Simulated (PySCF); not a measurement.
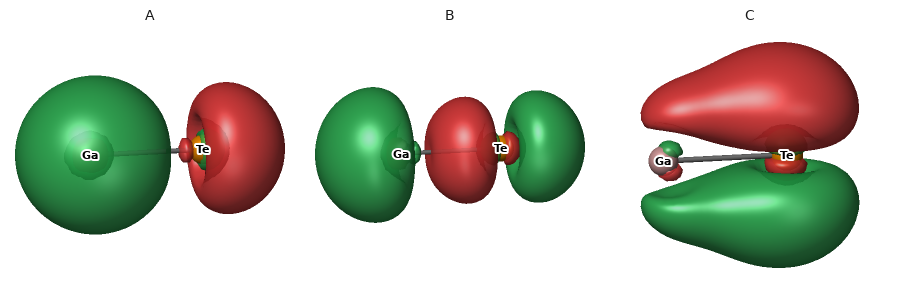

The picture shows: GaTe (doublet). Three frontier β-spin orbitals, each drawn at the value that holds 80 % of its norm (green and red are the two phases), in no order; of a degenerate pair one member is drawn.

Core potentials replace the inner electrons of Te.

Level of theory: PySCF 2.14.0, PBE0/def2-SVP, non-relativistic Hamiltonian with scalar-relativistic core potentials where named, at a bond length of 2.412 Å.

### Label each orbital by symmetry, say whether it is occupied, and order them by energy.

Orbital A: σ, occupied in this spin, −10.11 eV; shared between the atoms (Ga 65 %, Te 35 %).
Orbital C: π, occupied in this spin, −6.36 eV; mainly on Te (85 %).
Orbital B: σ, empty in this spin, −4.37 eV; shared between the atoms (Ga 55 %, Te 45 %).
